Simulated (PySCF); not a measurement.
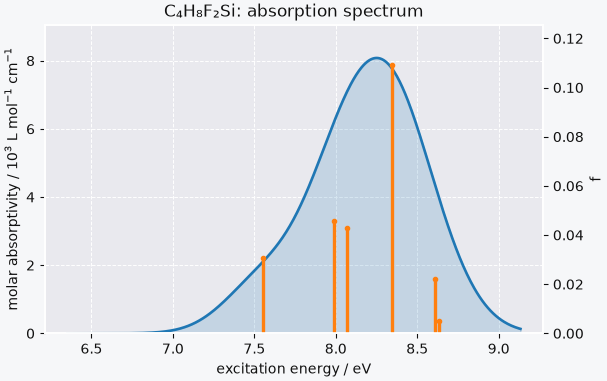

Computed absorption of C₄H₈F₂Si, SMILES F[C@@H]1C[SiH2][C@@H](F)C1. Vertical TDDFT excitations, CAM-B3LYP/def2-SVPD (IEF-PCM chloroform), PySCF, at a PBE0-D3(BJ)/def2-SVP geometry (no frequency check). The lowest 6 singlet states are shown; each is broadened by a Gaussian of 1/e half-width 0.33 eV. Sticks give oscillator strengths (right axis).

**Does any vertical transition fall in the visible?**

No singlet lies below 3.1 eV (beyond 400 nm), so at this level no vertical transition falls in the visible.

**List the transitions behind the spectrum.**

| state | E (eV) | λ (nm) | f | main character |
| --- | --- | --- | --- | --- |
| S1 | 7.55 | 164 | 0.031 | HOMO → LUMO (64 %) |
| S2 | 7.99 | 155 | 0.046 | HOMO → LUMO+1 (67 %) |
| S3 | 8.07 | 154 | 0.043 | HOMO → LUMO+3 (44 %) |
| S4 | 8.34 | 149 | 0.109 | HOMO−1 → LUMO (53 %) |
| S5 | 8.61 | 144 | 0.022 | HOMO−1 → LUMO+1 (64 %) |
| S6 | 8.63 | 144 | 0.005 | HOMO−2 → LUMO (17 %) |

Known limits of this run: one conformer of a flexible molecule; core orbitals are frozen in the response.

Run time: the TDDFT CAM-B3LYP/def2-SVPD run behind this (15 atoms in its input) took 62 s (wall time) on one thread of Arm Neoverse V1, with a peak memory of 1.1 GiB. The host was shared with other jobs, which can slow a run.
